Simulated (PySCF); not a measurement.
# C$_{5}$H$_{7}$N (SMILES CN1C=C[CH][CH+]1) (charge +1, doublet): what the fields show

Input

```
{"job": {"kind": "epr", "basis": "pcH-1"}, "charge": 1, "multiplicity": 2}
C      1.860332    -0.029052     0.218764
N      0.443105     0.049604     0.049467
C     -0.380687    -1.083786    -0.010931
C     -1.690946    -0.680651    -0.179009
C     -1.680392     0.707296    -0.221848
C     -0.306847     1.119587    -0.073784
H      2.297285     0.967319     0.247940
H      2.306354    -0.594167    -0.604476
H      2.099827    -0.555592     1.146745
H      0.032911    -2.073343     0.071910
H     -2.546414    -1.322176    -0.260391
H     -2.516373     1.371029    -0.339935
H      0.077456     2.124418    -0.062180
```

Command:

```sh
OMP_NUM_THREADS=1 python probes_run.py task.json out
```

Geometry: GFN2-xTB.

Computed with UKS B3LYP, pcH-1 on C H N, non-relativistic, mean-field spin-orbit, GIAO in PySCF.

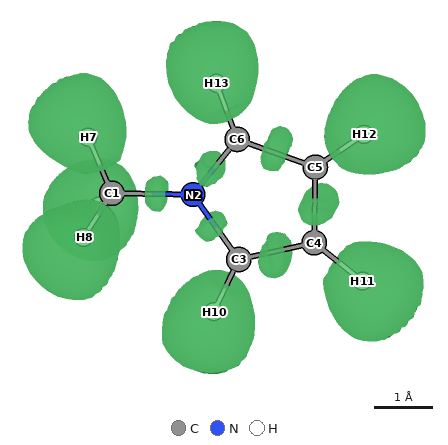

Figure 1. Isosurface of the ELF at 0.85 (green), seen at a tilt. Only the valence region is drawn (cores and ρ < 0.01 e/Å³ removed).

Identify the bonds, lone pairs and shells in this picture.

Answer. At this value the surface marks out three regions between bonded C–C atoms (shared pairs), three regions between bonded C–N atoms (shared pairs) and seven regions around hydrogen nuclei. Profiles from the grid: C–N (1.31 Å): the ELF peaks at about 0.90 between the atoms; localised, covalent bonding. C–C (1.38 Å): the ELF peaks at about 0.95 between the atoms; localised, covalent bonding.

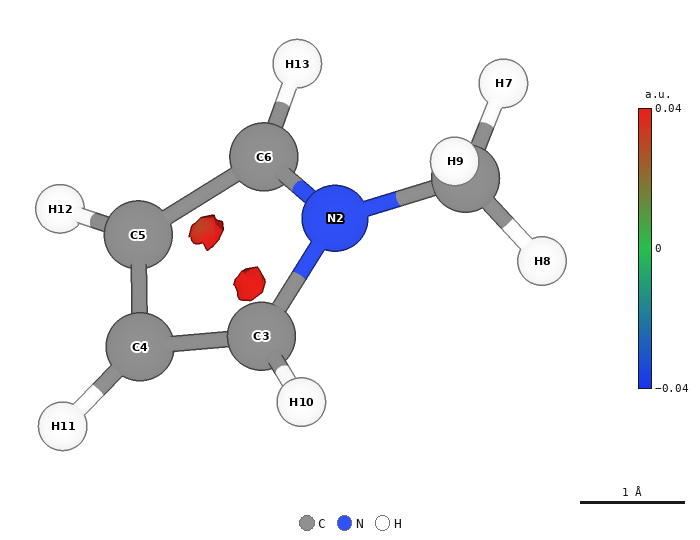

Figure 2. Non-covalent interaction (NCI) plot: the surface where the reduced density gradient is 0.6, for densities under 0.05 a.u., coloured by sign(λ₂)ρ; seen at an oblique angle.

What holds or crowds the atoms apart from the covalent bonds?

Answer. Inside the ring or cage of N2, C3, C4, C5 and C6: steric crowding (red) (×2).

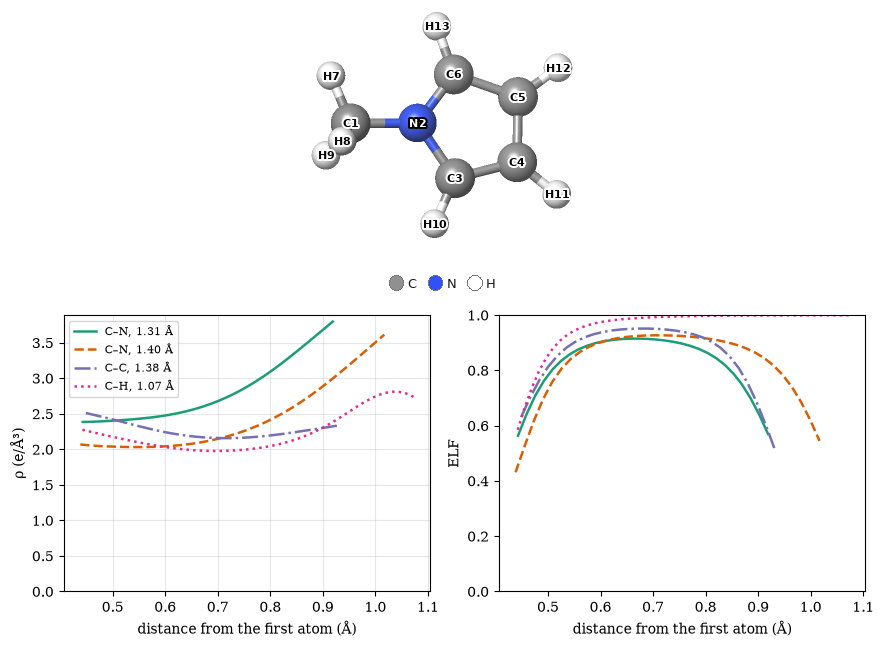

Figure 3. Electron density and ELF along straight lines between neighbouring atoms. The curves leave out the atomic cores. The structure is drawn too.

What kind of bonding do the profiles show?

Answer. C–N (1.31 Å): the density is about 2.6 e/Å³ at the midpoint; the ELF peaks at about 0.90 between the atoms (a covalent bond).
C–N (1.40 Å): the density is about 2.2 e/Å³ at the midpoint; the ELF peaks at about 0.95 between the atoms, as expected for localised, covalent bonding.
C–C (1.38 Å): ρ is about 2.2 e/Å³ halfway; the ELF peaks at about 0.95 between the atoms (a covalent bond).
C–H (1.07 Å): ρ is about 2.1 e/Å³ halfway; the ELF climbs to about 1 towards the hydrogen, as it does in any bond to H; an ordinary covalent bond to hydrogen.

Time and hardware: the PySCF run behind this (13 atoms in its input) took 34 s of wall time on one thread of Arm Neoverse V1, with a peak memory of 0.85 GiB. The host was shared, so the time is rough.
